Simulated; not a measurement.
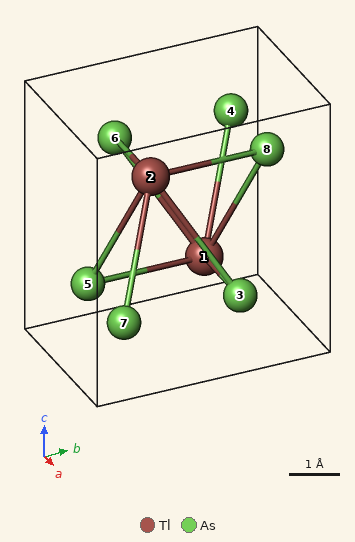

**Figure 1.** The starting structure (ball-and-stick view of the cell of the calculation, seen slightly off an axis; atoms are numbered from 1 in the order of the input).

**Geometry relaxation, with input and output: TlAs$_{3}$ (part 1 of 2)**

The run: geometry relaxation of TlAs$_{3}$ (8 atoms in the cell). Method and program: DFT PBE, scalar-relativistic, plane waves, PAW, no spin polarisation.

The structure was made by swapping elements on the sites of another compound; it need not be a known phase. It belongs to a series of runs on one base structure; here: Ni3Sn (D0_19) type (P6_3/mmc, No. 194). Figures and captions count atoms from 1; the log counts them from 0 in places.

**Input file**
```yaml
crystal:
  lattice:
    - [6.4393378685, 0.0, 0.0]
    - [-3.2196689343, 5.5766301777, 0.0]
    - [0.0, 0.0, 5.1685621798]
  atoms:
    - { symbol: Tl, position: [0.3333333333, 0.6666666667, 0.25] }
    - { symbol: Tl, position: [0.6666666667, 0.3333333333, 0.75] }
    - { symbol: As, position: [0.833, 0.666, 0.25] }
    - { symbol: As, position: [0.167, 0.833, 0.75] }
    - { symbol: As, position: [0.334, 0.167, 0.25] }
    - { symbol: As, position: [0.167, 0.334, 0.75] }
    - { symbol: As, position: [0.833, 0.167, 0.25] }
    - { symbol: As, position: [0.666, 0.833, 0.75] }
basis:
  ecutwfc: 420
kpoints:
  mp_grid: { grid: [3, 3, 4] }
hamiltonian:
  xc: pbe
scf:
  occupations: { method: gaussian, width: 0.1 }
  lower_state_search: "off"
output:
  forces: true
  stress: true
  eigenvalues: true
relax:
  adjacent_minimum: "off"
  f_tol: 0.04
  max_steps: 70
  cell: { stress_tol: 0.4 }
```

Run as:
```bash
dft run input.yaml --threads 1 --pin off --max-ram 2560MiB --backend cpu --events-out ev --progress --plain --runs-dir out
```

**Output**
```
Engine: dft, x86_64-unknown-linux-gnu
Pseudopotentials: kind: paw
Pseudopotential: Tl, paw, valence charge 13, recommended cutoff 420 eV (normal), Tl.paw
Pseudopotential: As, paw, valence charge 15, recommended cutoff 420 eV (normal), As.paw
Functional definition: PBE
  parameter kappa = 0.804
  parameter beta = 0.06672455060314922
  exchange = pbe_x(kappa = kappa, mu = beta*pi^2/3)
  correlation = pbe_c(beta = beta)
Crystal: 8 atoms, lattice volume = 185.602 Å³
Basis set: ecut = 420 eV, 3665 PW (Γ), exchange–correlation on 90×90×72 points (8 copies of the dense FFT grid, shifted against one another)
Bands: 70, of which v1, the nominal top of the filled ones, is band 58 counted from 1 (57 counted from 0)
Symmetry: 24 space group operations
Space group: P63/mmc (ITA 194), of the structure as read, at distance tolerance 5.7e-5 Å
k-points: 9 of 36
Non-local potential: Tl, projectors of the file, l = 0: 2, l = 1: 2, l = 2: 2, l = 3: 1
Non-local potential: As, projectors of the file, l = 0: 2, l = 1: 2, l = 2: 3, l = 3: 1
PAW form: soft (Blöchl's): semilocal exchange-correlation on the pseudo side does not see the compensation charge
PAW one-centre angular grid: Tl, 590 points (default); XC on 64 Gauss nodes
PAW one-centre angular grid: As, 590 points (default); XC on 64 Gauss nodes
Initial density: superposition of atomic densities (neutral atoms: chi_scale 0, normalization atom), corrected by the library's trained network
Initial wavefunctions: pseudopotential atomic-orbital guess
Functional: x = pbe(κ = 0.804, μ = 0.2195149727645171), c = pbe(β = 0.06672455060314922)
SCF iter   1: F=—  HF=-52020.988764 eV  |F-HF|=—  |Δ(HF+E_count)|=         —  Δρ=1.88e-3  dr2=7.48e-3  ethr=1.77e-3  ⟨swp⟩=6.4  Hψ=2352  notcnv=0
preconditioner: auto → Kerker (q_TF=auto, 2.523 Å⁻¹)  [metal: Δε(μ)=0.014 eV  Ē_g=9.988 eV  σ=0.100 eV  W_gap=0.08  n_scr=46 (ndim 8)  ℏωp=20.4 eV  f_vac=0.000  D(μ)=9.05/eV (n_scr^D=70)]
SCF iter   2: F=—  HF=-52020.987502 eV  |F-HF|=—  |Δ(HF+E_count)|=   1.26e-3  Δρ=1.20e-3  dr2=3.19e-3  ethr=6.45e-6  ⟨swp⟩=2.4  Hψ=1250  notcnv=0
SCF iter   3: F=—  HF=-52020.987750 eV  |F-HF|=—  |Δ(HF+E_count)|=   2.48e-4  Δρ=3.42e-4  dr2=4.22e-4  ethr=2.75e-6  ⟨swp⟩=2.0  Hψ=1118  notcnv=0
SCF iter   4: F=—  HF=-52020.987418 eV  |F-HF|=—  |Δ(HF+E_count)|=   3.32e-4  Δρ=1.58e-4  dr2=9.56e-5  ethr=3.64e-7  ⟨swp⟩=2.0  Hψ=1120  notcnv=0
SCF iter   5: F=—  HF=-52020.987427 eV  |F-HF|=—  |Δ(HF+E_count)|=   9.13e-6  Δρ=5.69e-5  dr2=1.11e-5  ethr=8.25e-8  ⟨swp⟩=2.0  Hψ=1118  notcnv=0
SCF iter   6: F=—  HF=-52020.987422 eV  |F-HF|=—  |Δ(HF+E_count)|=   5.54e-6  Δρ=1.67e-5  dr2=9.26e-7  ethr=9.61e-9  ⟨swp⟩=2.0  Hψ=1117  notcnv=0
SCF iter   7: F=—  HF=-52020.987422 eV  |F-HF|=—  |Δ(HF+E_count)|=   3.23e-8  Δρ=5.64e-6  dr2=7.79e-8  ethr=8.62e-11  ⟨swp⟩=6.4  Hψ=2726  notcnv=0
SCF iter   8: F=-52020.987422 eV  HF=-52020.987422 eV  |F-HF|=3.91e-9  |Δ(HF+E_count)|=   5.86e-8  Δρ=1.45e-6  dr2=4.85e-9  ethr=6.72e-11  ⟨swp⟩=4.0  Hψ=1969  notcnv=0
SCF 1 converged in 8 iterations: F = -52020.987422 eV  dr2 = 4.85e-9
  greatest PAW one-centre occupation: 0.999 electrons in one spin orbital (limit 2), on the As atom at site 7 (counted from 0), in its partial waves of l = 2
relax step   1: F+E_penalty+E_count = -52020.98742192 eV  Δ(F+E_penalty+E_count) = +0.000e0 eV  max|allowed force component| = 6.307e-1 eV/Å  Δτ_max = 0.0000 Å  P = -2.456 GPa  Ω = 185.602 Å³  (8 SCF iters, dr2 threshold 1.00e-7 eV, accepted)
Crystal: 8 atoms, lattice volume = 173.947 Å³
Basis set: ecut = 420 eV, 3449 PW (Γ), exchange–correlation on 90×90×72 points (8 copies of the dense FFT grid, shifted against one another)
Initial density: handed on by an earlier stage of this run
Initial wavefunctions: those handed on with the density
iter 1 solved again at ethr=6.98e-5 eV; its pass at ethr=3.10e-3 eV (dr2=8.09e-2 eV) is discarded
SCF iter   1: F=—  HF=-52021.855853 eV  |F-HF|=—  |Δ(HF+E_count)|=         —  Δρ=6.97e-3  dr2=8.03e-2  ethr=6.98e-5  ⟨swp⟩=1.9  Hψ=2940  notcnv=0
preconditioner: auto → Resta (q_TF=auto, 2.550 Å⁻¹)  ε∞=5.1  [insulator: Δε(μ)=0.135 eV  Ē_g=10.392 eV  σ=0.100 eV  W_gap=0.66  n_scr=44 (ndim 8)  ℏωp=21.1 eV  f_vac=0.000  D(μ)=4.90/eV (n_scr^D=26)  ε∞_Penn≈5.1]
SCF iter   2: F=—  HF=-52021.840758 eV  |F-HF|=—  |Δ(HF+E_count)|=   1.51e-2  Δρ=3.64e-3  dr2=1.96e-2  ethr=6.92e-5  ⟨swp⟩=2.0  Hψ=756  notcnv=0
SCF iter   3: F=—  HF=-52021.838823 eV  |F-HF|=—  |Δ(HF+E_count)|=   1.93e-3  Δρ=6.86e-4  dr2=1.04e-3  ethr=1.69e-5  ⟨swp⟩=3.0  Hψ=1219  notcnv=0
SCF iter   4: F=—  HF=-52021.838950 eV  |F-HF|=—  |Δ(HF+E_count)|=   1.27e-4  Δρ=9.34e-5  dr2=1.64e-5  ethr=8.96e-7  ⟨swp⟩=2.0  Hψ=734  notcnv=0
SCF iter   5: F=—  HF=-52021.838951 eV  |F-HF|=—  |Δ(HF+E_count)|=   8.48e-7  Δρ=3.06e-5  dr2=1.81e-6  ethr=1.42e-8  ⟨swp⟩=2.0  Hψ=1149  notcnv=0
SCF iter   6: F=-52021.838946 eV  HF=-52021.838946 eV  |F-HF|=1.37e-8  |Δ(HF+E_count)|=   4.67e-6  Δρ=1.44e-5  dr2=3.26e-7  ethr=6.90e-10  ⟨swp⟩=6.0  Hψ=2697  notcnv=0
SCF 2 converged in 6 iterations: F = -52021.838946 eV  dr2 = 3.26e-7
  greatest PAW one-centre occupation: 0.999 electrons in one spin orbital (limit 2), on the As atom at site 5 (counted from 0), in its partial waves of l = 2
relax step   2: F+E_penalty+E_count = -52021.83894617 eV  Δ(F+E_penalty+E_count) = -8.515e-1 eV  max|allowed force component| = 1.072e0 eV/Å  Δτ_max = 0.1303 Å  P = +1.396 GPa  Ω = 173.947 Å³  energy of the carried Pulay correction = +2.297e-3 eV  (6 SCF iters, dr2 threshold 8.00e-7 eV, accepted)
Crystal: 8 atoms, lattice volume = 162.333 Å³
Basis set: ecut = 420 eV, 3171 PW (Γ), exchange–correlation on 90×90×72 points (8 copies of the dense FFT grid, shifted against one another)
iter 1 solved again at ethr=1.09e-4 eV; its pass at ethr=3.10e-3 eV (dr2=1.26e-1 eV) is discarded
SCF iter   1: F=—  HF=-52021.970684 eV  |F-HF|=—  |Δ(HF+E_count)|=         —  Δρ=8.78e-3  dr2=1.25e-1  ethr=1.09e-4  ⟨swp⟩=1.4  Hψ=3228  notcnv=0
preconditioner: auto → Resta (q_TF=auto, 2.580 Å⁻¹)  ε∞=4.9  [insulator: Δε(μ)=0.267 eV  Ē_g=10.976 eV  σ=0.100 eV  W_gap=0.93  n_scr=44 (ndim 8)  ℏωp=21.8 eV  f_vac=0.000  D(μ)=0.73/eV (n_scr^D=0)  ε∞_Penn≈4.9]
SCF iter   2: F=—  HF=-52021.947113 eV  |F-HF|=—  |Δ(HF+E_count)|=   2.36e-2  Δρ=4.63e-3  dr2=2.97e-2  ethr=1.08e-4  ⟨swp⟩=2.0  Hψ=809  notcnv=0
SCF iter   3: F=—  HF=-52021.944302 eV  |F-HF|=—  |Δ(HF+E_count)|=   2.81e-3  Δρ=8.78e-4  dr2=1.40e-3  ethr=2.56e-5  ⟨swp⟩=3.0  Hψ=1244  notcnv=0
SCF iter   4: F=—  HF=-52021.944406 eV  |F-HF|=—  |Δ(HF+E_count)|=   1.04e-4  Δρ=2.52e-4  dr2=9.23e-5  ethr=1.20e-6  ⟨swp⟩=2.0  Hψ=1148  notcnv=0
SCF iter   5: F=—  HF=-52021.944296 eV  |F-HF|=—  |Δ(HF+E_count)|=   1.09e-4  Δρ=9.79e-5  dr2=1.42e-5  ethr=7.95e-8  ⟨swp⟩=2.0  Hψ=1148  notcnv=0
SCF iter   6: F=—  HF=-52021.944304 eV  |F-HF|=—  |Δ(HF+E_count)|=   7.52e-6  Δρ=2.35e-5  dr2=1.02e-6  ethr=1.22e-8  ⟨swp⟩=2.8  Hψ=1210  notcnv=0
SCF iter   7: F=-52021.944304 eV  HF=-52021.944304 eV  |F-HF|=2.04e-9  |Δ(HF+E_count)|=   4.65e-7  Δρ=4.93e-6  dr2=4.73e-8  ethr=6.90e-10  ⟨swp⟩=5.7  Hψ=2423  notcnv=0
SCF 3 converged in 7 iterations: F = -52021.944304 eV  dr2 = 4.73e-8
relax step   3: F+E_penalty+E_count = -52021.94430439 eV  Δ(F+E_penalty+E_count) = -1.054e-1 eV  max|allowed force component| = 2.124e-1 eV/Å  Δτ_max = 0.1735 Å  P = +11.560 GPa  Ω = 162.333 Å³  energy of the carried Pulay correction = +4.739e-3 eV  (7 SCF iters, dr2 threshold 8.00e-7 eV, accepted)
Crystal: 8 atoms, lattice volume = 173.701 Å³
iter 1 solved again at ethr=3.96e-5 eV; its pass at ethr=3.10e-3 eV (dr2=4.59e-2 eV) is discarded
SCF iter   1: F=—  HF=-52022.602709 eV  |F-HF|=—  |Δ(HF+E_count)|=         —  Δρ=3.42e-3  dr2=4.62e-2  ethr=3.96e-5  ⟨swp⟩=2.4  Hψ=3222  notcnv=0
preconditioner: auto → Resta (q_TF=auto, 2.551 Å⁻¹)  ε∞=5.0  [insulator: Δε(μ)=0.153 eV  Ē_g=10.576 eV  σ=0.100 eV  W_gap=0.71  n_scr=44 (ndim 8)  ℏωp=21.1 eV  f_vac=0.000  D(μ)=2.50/eV (n_scr^D=8)  ε∞_Penn≈5.0]
SCF iter   2: F=—  HF=-52022.593725 eV  |F-HF|=—  |Δ(HF+E_count)|=   8.98e-3  Δρ=1.63e-3  dr2=7.74e-3  ethr=3.96e-5  ⟨swp⟩=2.0  Hψ=724  notcnv=0
SCF iter   3: F=—  HF=-52022.592811 eV  |F-HF|=—  |Δ(HF+E_count)|=   9.14e-4  Δρ=4.25e-4  dr2=3.31e-4  ethr=6.67e-6  ⟨swp⟩=2.3  Hψ=891  notcnv=0
SCF iter   4: F=—  HF=-52022.592860 eV  |F-HF|=—  |Δ(HF+E_count)|=   4.92e-5  Δρ=9.24e-5  dr2=1.64e-5  ethr=2.86e-7  ⟨swp⟩=2.0  Hψ=1149  notcnv=0
SCF iter   5: F=—  HF=-52022.592840 eV  |F-HF|=—  |Δ(HF+E_count)|=   2.00e-5  Δρ=3.39e-5  dr2=1.46e-6  ethr=1.42e-8  ⟨swp⟩=2.0  Hψ=1151  notcnv=0
SCF iter   6: F=-52022.592841 eV  HF=-52022.592841 eV  |F-HF|=2.42e-8  |Δ(HF+E_count)|=   8.93e-7  Δρ=6.73e-6  dr2=5.96e-8  ethr=6.90e-10  ⟨swp⟩=6.2  Hψ=2808  notcnv=0
SCF 4 converged in 6 iterations: F = -52022.592841 eV  dr2 = 5.96e-8
relax step   4: F+E_penalty+E_count = -52022.59284127 eV  Δ(F+E_penalty+E_count) = -6.485e-1 eV  max|allowed force component| = 8.284e-1 eV/Å  Δτ_max = 0.0459 Å  P = +3.779 GPa  Ω = 173.701 Å³  energy of the carried Pulay correction = +2.347e-3 eV  (6 SCF iters, dr2 threshold 8.00e-7 eV, accepted)
Crystal: 8 atoms, lattice volume = 183.322 Å³
Basis set: ecut = 420 eV, 3641 PW (Γ), exchange–correlation on 90×90×72 points (8 copies of the dense FFT grid, shifted against one another)
iter 1 solved again at ethr=1.16e-5 eV; its pass at ethr=3.10e-3 eV (dr2=1.35e-2 eV) is discarded
SCF iter   1: F=—  HF=-52023.165275 eV  |F-HF|=—  |Δ(HF+E_count)|=         —  Δρ=3.02e-3  dr2=1.44e-2  ethr=1.16e-5  ⟨swp⟩=2.0  Hψ=3078  notcnv=0
preconditioner: auto → Resta (q_TF=auto, 2.528 Å⁻¹)  ε∞=4.9  [insulator: Δε(μ)=0.319 eV  Ē_g=10.422 eV  σ=0.100 eV  W_gap=0.60  n_scr=46 (ndim 8)  ℏωp=20.5 eV  f_vac=0.000  D(μ)=4.03/eV (n_scr^D=26)  ε∞_Penn≈4.9]
SCF iter   2: F=—  HF=-52023.163480 eV  |F-HF|=—  |Δ(HF+E_count)|=   1.80e-3  Δρ=1.73e-3  dr2=5.22e-3  ethr=1.16e-5  ⟨swp⟩=1.1  Hψ=632  notcnv=0
SCF iter   3: F=—  HF=-52023.162559 eV  |F-HF|=—  |Δ(HF+E_count)|=   9.20e-4  Δρ=1.81e-4  dr2=5.75e-5  ethr=4.50e-6  ⟨swp⟩=2.1  Hψ=777  notcnv=0
SCF iter   4: F=—  HF=-52023.162574 eV  |F-HF|=—  |Δ(HF+E_count)|=   1.51e-5  Δρ=1.03e-4  dr2=1.69e-5  ethr=4.95e-8  ⟨swp⟩=2.0  Hψ=1151  notcnv=0
SCF iter   5: F=—  HF=-52023.162581 eV  |F-HF|=—  |Δ(HF+E_count)|=   6.84e-6  Δρ=2.91e-5  dr2=2.27e-6  ethr=1.46e-8  ⟨swp⟩=3.0  Hψ=1151  notcnv=0
SCF iter   6: F=-52023.162582 eV  HF=-52023.162582 eV  |F-HF|=5.60e-8  |Δ(HF+E_count)|=   6.78e-7  Δρ=7.16e-6  dr2=1.16e-7  ethr=6.90e-10  ⟨swp⟩=5.7  Hψ=2297  notcnv=0
SCF 5 converged in 6 iterations: F = -52023.162582 eV  dr2 = 1.16e-7
relax step   5: F+E_penalty+E_count = -52023.16258182 eV  Δ(F+E_penalty+E_count) = -5.697e-1 eV  max|allowed force component| = 6.643e-1 eV/Å  Δτ_max = 0.0559 Å  P = +1.563 GPa  Ω = 183.322 Å³  energy of the carried Pulay correction = +4.380e-4 eV  (6 SCF iters, dr2 threshold 8.00e-7 eV, accepted)
Crystal: 8 atoms, lattice volume = 192.879 Å³
Basis set: ecut = 420 eV, 3725 PW (Γ), exchange–correlation on 90×90×72 points (8 copies of the dense FFT grid, shifted against one another)
iter 1 solved again at ethr=3.46e-5 eV; its pass at ethr=3.10e-3 eV (dr2=4.01e-2 eV) is discarded
SCF iter   1: F=—  HF=-52023.242778 eV  |F-HF|=—  |Δ(HF+E_count)|=         —  Δρ=5.08e-3  dr2=4.18e-2  ethr=3.46e-5  ⟨swp⟩=1.6  Hψ=2954  notcnv=0
preconditioner: auto → Resta (q_TF=auto, 2.507 Å⁻¹)  ε∞=4.7  [insulator: Δε(μ)=0.132 eV  Ē_g=10.413 eV  σ=0.100 eV  W_gap=0.52  n_scr=46 (ndim 8)  ℏωp=20.0 eV  f_vac=0.002  D(μ)=4.97/eV (n_scr^D=26)  ε∞_Penn≈4.7]
SCF iter   2: F=—  HF=-52023.234879 eV  |F-HF|=—  |Δ(HF+E_count)|=   7.90e-3  Δρ=2.69e-3  dr2=1.08e-2  ethr=3.46e-5  ⟨swp⟩=2.0  Hψ=702  notcnv=0
preconditioner: auto → Kerker (q_TF=auto, 2.507 Å⁻¹)  [metal: Δε(μ)=0.125 eV  Ē_g=10.414 eV  σ=0.100 eV  W_gap=0.50  n_scr=46 (ndim 8)  ℏωp=20.0 eV  f_vac=0.002  D(μ)=5.08/eV (n_scr^D=26)]
SCF iter   3: F=—  HF=-52023.233040 eV  |F-HF|=—  |Δ(HF+E_count)|=   1.84e-3  Δρ=4.85e-4  dr2=7.56e-4  ethr=9.28e-6  ⟨swp⟩=2.2  Hψ=1135  notcnv=0
SCF iter   4: F=—  HF=-52023.232800 eV  |F-HF|=—  |Δ(HF+E_count)|=   2.40e-4  Δρ=2.19e-4  dr2=2.02e-4  ethr=6.52e-7  ⟨swp⟩=2.0  Hψ=1144  notcnv=0
SCF iter   5: F=—  HF=-52023.232759 eV  |F-HF|=—  |Δ(HF+E_count)|=   4.11e-5  Δρ=8.80e-5  dr2=3.88e-5  ethr=1.74e-7  ⟨swp⟩=2.3  Hψ=870  notcnv=0
SCF iter   6: F=—  HF=-52023.232752 eV  |F-HF|=—  |Δ(HF+E_count)|=   7.30e-6  Δρ=1.91e-5  dr2=2.33e-6  ethr=3.35e-8  ⟨swp⟩=2.0  Hψ=758  notcnv=0
SCF iter   7: F=-52023.232751 eV  HF=-52023.232751 eV  |F-HF|=8.02e-8  |Δ(HF+E_count)|=   4.56e-7  Δρ=4.87e-6  dr2=1.37e-7  ethr=6.90e-10  ⟨swp⟩=6.0  Hψ=2689  notcnv=0
SCF 6 converged in 7 iterations: F = -52023.232751 eV  dr2 = 1.37e-7
relax step   6: F+E_penalty+E_count = -52023.23275111 eV  Δ(F+E_penalty+E_count) = -7.017e-2 eV  max|allowed force component| = 6.141e-1 eV/Å  Δτ_max = 0.0927 Å  P = +2.238 GPa  Ω = 192.879 Å³  energy of the carried Pulay correction = -1.362e-3 eV  (7 SCF iters, dr2 threshold 8.00e-7 eV, accepted)
Crystal: 8 atoms, lattice volume = 200.633 Å³
Basis set: ecut = 420 eV, 3941 PW (Γ), exchange–correlation on 90×90×72 points (8 copies of the dense FFT grid, shifted against one another)
iter 1 solved again at ethr=1.59e-5 eV; its pass at ethr=3.10e-3 eV (dr2=1.84e-2 eV) is discarded
SCF iter   1: F=—  HF=-52023.436584 eV  |F-HF|=—  |Δ(HF+E_count)|=         —  Δρ=2.08e-3  dr2=1.95e-2  ethr=1.59e-5  ⟨swp⟩=2.0  Hψ=3343  notcnv=0
preconditioner: auto → Kerker (q_TF=auto, 2.490 Å⁻¹)  [metal: Δε(μ)=0.098 eV  Ē_g=10.298 eV  σ=0.100 eV  W_gap=0.46  n_scr=46 (ndim 8)  ℏωp=19.6 eV  f_vac=0.006  D(μ)=7.03/eV (n_scr^D=58)]
SCF iter   2: F=—  HF=-52023.434042 eV  |F-HF|=—  |Δ(HF+E_count)|=   2.54e-3  Δρ=1.35e-3  dr2=1.05e-2  ethr=1.59e-5  ⟨swp⟩=1.1  Hψ=632  notcnv=0
SCF iter   3: F=—  HF=-52023.431234 eV  |F-HF|=—  |Δ(HF+E_count)|=   2.81e-3  Δρ=3.06e-4  dr2=3.61e-4  ethr=9.05e-6  ⟨swp⟩=2.0  Hψ=730  notcnv=0
SCF iter   4: F=—  HF=-52023.431175 eV  |F-HF|=—  |Δ(HF+E_count)|=   5.94e-5  Δρ=2.09e-4  dr2=7.40e-5  ethr=3.12e-7  ⟨swp⟩=2.0  Hψ=1151  notcnv=0
SCF iter   5: F=—  HF=-52023.431167 eV  |F-HF|=—  |Δ(HF+E_count)|=   7.43e-6  Δρ=4.19e-5  dr2=9.90e-6  ethr=6.38e-8  ⟨swp⟩=2.6  Hψ=1174  notcnv=0
SCF iter   6: F=-52023.431166 eV  HF=-52023.431166 eV  |F-HF|=1.57e-7  |Δ(HF+E_count)|=   1.56e-6  Δρ=1.26e-5  dr2=4.76e-7  ethr=6.90e-10  ⟨swp⟩=4.8  Hψ=2819  notcnv=0
SCF 7 converged in 6 iterations: F = -52023.431166 eV  dr2 = 4.76e-7
  greatest PAW one-centre occupation: 0.999 electrons in one spin orbital (limit 2), on the As atom at site 6 (counted from 0), in its partial waves of l = 2
relax step   7: F+E_penalty+E_count = -52023.43116568 eV  Δ(F+E_penalty+E_count) = -1.984e-1 eV  max|allowed force component| = 1.757e-1 eV/Å  Δτ_max = 0.0191 Å  P = +0.432 GPa  Ω = 200.633 Å³  energy of the carried Pulay correction = -2.758e-3 eV  (6 SCF iters, dr2 threshold 8.00e-7 eV, accepted)
Crystal: 8 atoms, lattice volume = 201.444 Å³
Basis set: ecut = 420 eV, 3953 PW (Γ), exchange–correlation on 90×90×72 points (8 copies of the dense FFT grid, shifted against one another)
iter 1 solved again at ethr=7.69e-7 eV; its pass at ethr=3.10e-3 eV (dr2=8.92e-4 eV) is discarded
SCF iter   1: F=—  HF=-52023.442473 eV  |F-HF|=—  |Δ(HF+E_count)|=         —  Δρ=4.08e-4  dr2=8.40e-4  ethr=7.69e-7  ⟨swp⟩=3.0  Hψ=3164  notcnv=0
preconditioner: auto → Kerker (q_TF=auto, 2.489 Å⁻¹)  [metal: Δε(μ)=0.054 eV  Ē_g=10.316 eV  σ=0.100 eV  W_gap=0.29  n_scr=58 (ndim 8)  ℏωp=19.6 eV  f_vac=0.005  D(μ)=7.09/eV (n_scr^D=58)]
SCF iter   2: F=—  HF=-52023.442382 eV  |F-HF|=—  |Δ(HF+E_count)|=   9.04e-5  Δρ=2.66e-4  dr2=4.24e-4  ethr=7.24e-7  ⟨swp⟩=1.0  Hψ=630  notcnv=0
SCF iter   3: F=—  HF=-52023.442296 eV  |F-HF|=—  |Δ(HF+E_count)|=   8.60e-5  Δρ=5.45e-5  dr2=1.07e-5  ethr=3.66e-7  ⟨swp⟩=2.0  Hψ=729  notcnv=0
SCF iter   4: F=-52023.442295 eV  HF=-52023.442295 eV  |F-HF|=3.19e-7  |Δ(HF+E_count)|=   1.49e-6  Δρ=1.20e-5  dr2=6.59e-7  ethr=6.90e-10  ⟨swp⟩=4.9  Hψ=2949  notcnv=0
SCF 8 converged in 4 iterations: F = -52023.442295 eV  dr2 = 6.59e-7
relax step   8: F+E_penalty+E_count = -52023.44229450 eV  Δ(F+E_penalty+E_count) = -1.113e-2 eV  max|allowed force component| = 1.016e-2 eV/Å  Δτ_max = 0.0026 Å  P = +0.088 GPa  Ω = 201.444 Å³  energy of the carried Pulay correction = -2.900e-3 eV  (4 SCF iters, dr2 threshold 8.00e-7 eV, accepted)
Initial wavefunctions: pseudopotential atomic-orbital guess (no wavefunctions were taken with the density)
iter 1 solved again at ethr=4.06e-8 eV; its pass at ethr=3.10e-3 eV (dr2=4.71e-5 eV) is discarded
SCF iter   1: F=—  HF=-52023.445313 eV  |F-HF|=—  |Δ(HF+E_count)|=         —  Δρ=1.07e-4  dr2=4.64e-6  ethr=4.06e-8  ⟨swp⟩=3.0  Hψ=3688  notcnv=0
preconditioner: auto → Kerker (q_TF=auto, 2.489 Å⁻¹)  [metal: Δε(μ)=0.055 eV  Ē_g=10.320 eV  σ=0.100 eV  W_gap=0.29  n_scr=58 (ndim 8)  ℏωp=19.6 eV  f_vac=0.005  D(μ)=7.11/eV (n_scr^D=58)]
SCF iter   2: F=—  HF=-52023.445361 eV  |F-HF|=—  |Δ(HF+E_count)|=   4.81e-5  Δρ=5.92e-5  dr2=1.86e-6  ethr=4.00e-9  ⟨swp⟩=2.0  Hψ=1074  notcnv=0
SCF iter   3: F=—  HF=-52023.445376 eV  |F-HF|=—  |Δ(HF+E_count)|=   1.44e-5  Δρ=1.89e-5  dr2=3.20e-7  ethr=1.61e-9  ⟨swp⟩=2.0  Hψ=863  notcnv=0
SCF iter   4: F=—  HF=-52023.445377 eV  |F-HF|=—  |Δ(HF+E_count)|=   1.00e-6  Δρ=3.42e-6  dr2=4.82e-8  ethr=2.76e-10  ⟨swp⟩=3.0  Hψ=1211  notcnv=0
SCF iter   5: F=—  HF=-52023.445377 eV  |F-HF|=—  |Δ(HF+E_count)|=   7.49e-9  Δρ=1.27e-6  dr2=9.36e-9  ethr=4.15e-11  ⟨swp⟩=2.0  Hψ=702  notcnv=0
SCF iter   6: F=-52023.445377 eV  HF=-52023.445377 eV  |F-HF|=1.75e-10  |Δ(HF+E_count)|=  9.90e-10  Δρ=3.03e-7  dr2=4.02e-10  ethr=4.41e-12  ⟨swp⟩=4.0  Hψ=1813  notcnv=0
SCF 9 converged in 6 iterations: F = -52023.445377 eV  dr2 = 4.02e-10
relax step   9: F+E_penalty+E_count = -52023.44537687 eV  Δ(F+E_penalty+E_count) = -3.082e-3 eV  max|allowed force component| = 9.720e-3 eV/Å  Δτ_max = 0.0000 Å  P = +0.092 GPa  Ω = 201.444 Å³  stress off target by 1.63e-1 GPa  SCF on the basis re-selected at this cell (its energy is not comparable with the rows above)  (6 SCF iters)
```

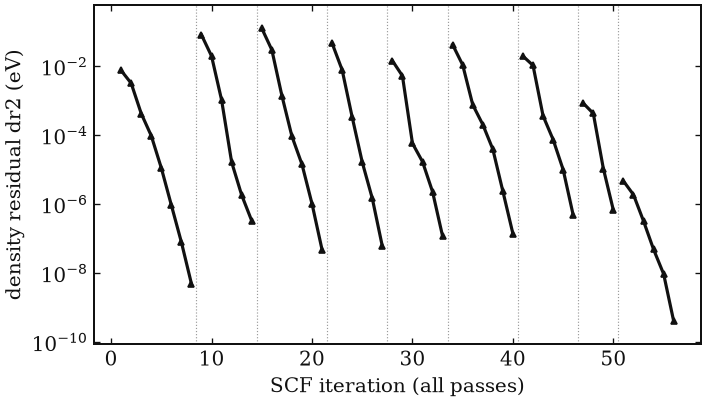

**Figure 2.** Convergence of the self-consistent field: density residual dr2 against the SCF iteration. The dotted lines part the SCF passes of the relaxation: geometry steps, rejected trials and re-solves on a re-selected basis. The 9 passes take 4 to 8 iterations each, 56 in all.

Timing: the PBE cell relaxation behind this (8 atoms in its input) took 35 s on one thread of Intel Xeon 6975P-C (Granite Rapids), with a peak memory of 0.52 GiB. The host was shared with other jobs. The program was a development build.
